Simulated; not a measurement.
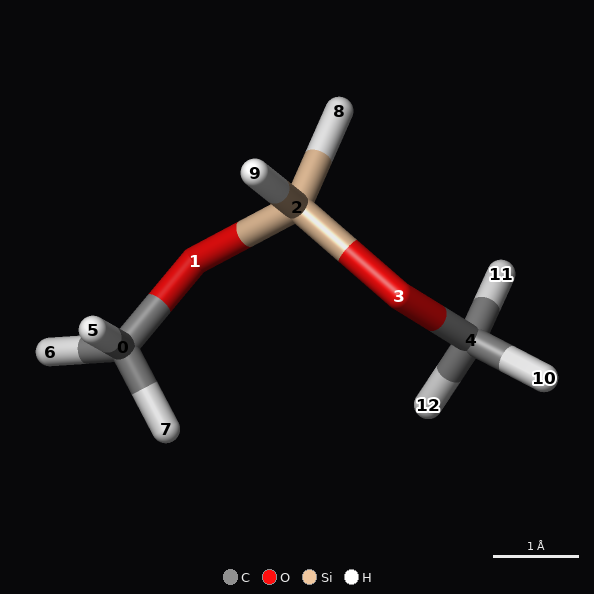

The picture shows the input geometry. Atoms are numbered from 0, in the order of the input.

Input file:

```yaml
crystal:
  periodic: [false, false, false]
  atoms:
    - {symbol: C, position_ang: [-1.051781, 1.152981, 1.457595]}
    - {symbol: O, position_ang: [0.084041, 1.242267, 0.627497]}
    - {symbol: Si, position_ang: [1.113340, -0.003339, 0.369182]}
    - {symbol: O, position_ang: [0.440140, -1.247905, -0.452740]}
    - {symbol: C, position_ang: [0.024062, -1.157718, -1.796562]}
    - {symbol: H, position_ang: [-0.819905, 0.659306, 2.408737]}
    - {symbol: H, position_ang: [-1.403614, 2.164088, 1.669439]}
    - {symbol: H, position_ang: [-1.857645, 0.597700, 0.966887]}
    - {symbol: H, position_ang: [2.223694, 0.592169, -0.412064]}
    - {symbol: H, position_ang: [1.537548, -0.599781, 1.658431]}
    - {symbol: H, position_ang: [-0.133602, -2.168515, -2.176645]}
    - {symbol: H, position_ang: [0.778509, -0.665237, -2.421419]}
    - {symbol: H, position_ang: [-0.914486, -0.600817, -1.883539]}
basis:
  gaussian: {orbitals: def2-SVP}
hamiltonian: {xc: {name: revPBE}}
md: {timestep: 2 fs, n_steps: 30, ensemble: nve, temperature: 500, initial_velocities: maxwell_boltzmann, seed: 900}
```

Command:

```sh
dft run in.yaml --threads 4 --pin off --events-out ev --progress --plain --max-ram 10444MiB
```

What the program printed (its end):

```
mean field -14166.04569339 eV, -520.5925771416 hartree, gradient 2.6e-5 eV, S^2 0.000000; 1 other end points of the search recorded, 0 dependent functions left out
the calculation of the forces begins
reference -14166.04574073 eV, -520.5925788812 hartree; 25, 25 occupied and 89, 89 virtual orbitals, 1262 factors
md step    30: t =    60.00 fs  T =   273.9 K  F+E_penalty+E_count = -14166.04569339 eV  E_kin = 0.389444 eV  conserved = -14165.65624915 eV  (29 SCF iters)
Total energy: -14166.04574073 eV, -520.5925788812 hartree
Atom 0 at    -1.032435     1.422648     1.573423 Å, force    -0.803126     2.086789     0.376669 eV/Å
Atom 1 at    -0.115796     1.112016     0.567415 Å, force     0.725207    -0.658339    -0.363100 eV/Å
Atom 2 at     1.086338    -0.072299     0.470565 Å, force    -0.070251     0.015537    -0.197948 eV/Å
Atom 3 at     0.811095    -1.230842    -0.724107 Å, force    -0.282213     0.308360     0.081466 eV/Å
Atom 4 at    -0.107260    -1.200453    -1.810142 Å, force     1.933207     0.906360    -1.736654 eV/Å
Atom 5 at    -0.620296     1.354022     2.640020 Å, force    -0.316665    -0.299590    -0.807121 eV/Å
Atom 6 at    -1.243487     2.602733     1.435116 Å, force    -0.155915    -2.215092     0.353814 eV/Å
Atom 7 at    -1.986295     0.797793     1.453554 Å, force     0.641061     0.738021     0.352387 eV/Å
Atom 8 at     2.349060     0.682756     0.242558 Å, force     0.201884     0.078824    -0.286165 eV/Å
Atom 9 at     1.252329    -0.864465     1.714054 Å, force    -0.124671    -0.109627     0.422732 eV/Å
Atom 10 at    -0.556405    -2.182988    -1.923018 Å, force    -0.413300    -0.696769    -0.049650 eV/Å
Atom 11 at     0.467600    -0.967024    -2.846293 Å, force    -1.010567    -0.370977     1.811804 eV/Å
Atom 12 at    -0.881388    -0.430053    -1.688499 Å, force    -0.324651     0.216502     0.041767 eV/Å
Dipole moment:    -0.284881     0.062590     0.062995 e Å
```

Self-consistency was reached.

Time and hardware: the calculation behind this (13 atoms in its input) took 36 s on 4 threads of Intel Xeon Platinum 8259CL. The host was shared, so the time is rough. The program was a development build.
